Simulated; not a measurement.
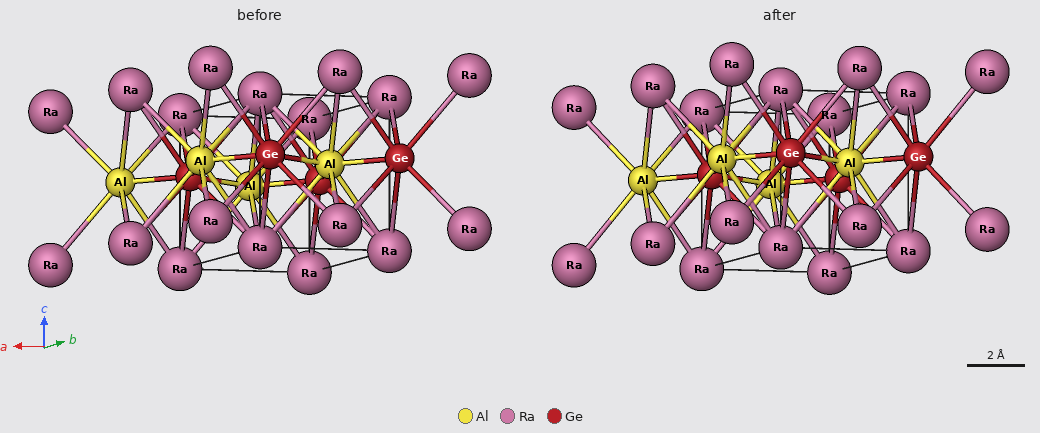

The structure of crystalline RaAlGe (built on the BaAlGe-type type) (coarse preliminary run) before (left) and after (right) a relaxation, at one scale.

The picture is a ball-and-stick view of the cell of the calculation, repeated 2 × 2 × 1 with one cell outlined, seen from a free direction.

Theory: DFT PBEsol, scalar-relativistic, plane waves, PAW.

The input:
```yaml
crystal:
  lattice:
    - [4.6499807918, 0.0, 0.0]
    - [-2.3249903959, 4.0270014928, 0.0]
    - [0.0, 0.0, 5.5849202417]
  atoms:
    - { symbol: Al, position: [0.6666666667, 0.3333333333, 0.5] }
    - { symbol: Ra, position: [0.0, 0.0, 0.0] }
    - { symbol: Ge, position: [0.3333333333, 0.6666666667, 0.5] }
basis:
  ecutwfc: 600
  ecutrho_ratio: 5
kpoints:
  mp_grid: { grid: [6, 6, 4] }
hamiltonian:
  xc: pbesol
scf:
  occupations: { method: gaussian, width: 0.05 }
output:
  forces: true
  stress: true
  eigenvalues: true
relax:
  f_tol: 0.04
  max_steps: 40
  cell: { stress_tol: 0.4, fix: [volume] }
```

Q: Summarise the run.

A: No atom moves by more than 0.005 Å relative to the cell. The drawn cell changes at constant volume: a = b 4.650 → 4.587 Å (−1.4 %), c 5.585 → 5.740 Å (+2.8 %). Some distances before and after: Al1–Ge3 2.685 → 2.648 Å, Al1–Ra2 3.874 → 3.905 Å, Ra2–Ge3 3.874 → 3.905 Å. The space group stays P-6m2 (No. 187). The energy falls by 5.0 meV per atom in 2 accepted moves (3 points after the start). All forces vanish by symmetry, so only the cell relaxes. Pressure: −5.15 GPa at the start and −4.98 GPa at the end. At 1 point the geometry stayed and the basis and grid were re-selected for the new cell (energy shift of less than 0.05 meV per atom at most each time).

The PBEsol fixed-volume relaxation behind this (3 atoms in its input) took 16 s on 4 threads (processor not recorded). The program was a development build.
